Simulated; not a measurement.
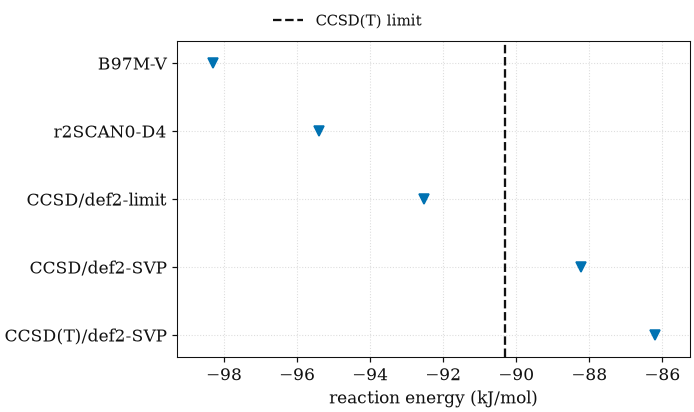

Electronic reaction energy of C₂H₈Cl₂GeSi (Cl[SiH](Cl)C[CH2][GeH3]) + HCl (Cl) → SiHCl₃ (Cl[SiH](Cl)Cl) + C₂H₈Ge (C[CH2][GeH3]) (SMILES in brackets) at several levels (functionals in def2-TZVPP unless a basis is named), isolated molecules at PBE0-D4 triple-zeta geometries, minima by their frequencies, no zero-point or thermal terms. The line is frozen-core CCSD(T) at the basis limit (MP2 extrapolated from triple and quadruple zeta, plus CCSD(T) less MP2 in a smaller set). The distance of CCSD/def2-SVP and CCSD(T)/def2-SVP to the limit includes basis error.

> What do zero-point energy and temperature add?

Zero-point change 11.1 kJ/mol; at 298.15 K and 1 bar the CCSD(T) limit plus thermal terms gives an enthalpy of reaction of −82.5 and a free energy of −85.9 kJ/mol (harmonic PBE0-D4 modes, ideal gas).

> Give the values.

```csv
level,kJ/mol,less CCSD(T) limit
B97M-V,−98.3,−8.0
r2SCAN0-D4,−95.4,−5.1
CCSD/def2-limit,−92.5,−2.2
CCSD/def2-SVP,−88.2,2.1
CCSD(T)/def2-SVP,−86.2,4.1
CCSD(T) limit,−90.3,0.0
```

Note: no scalar relativity up to krypton; outer-core shells are correlated without core-valence functions, which makes the correlated values less sure; one conformer of each flexible molecule.
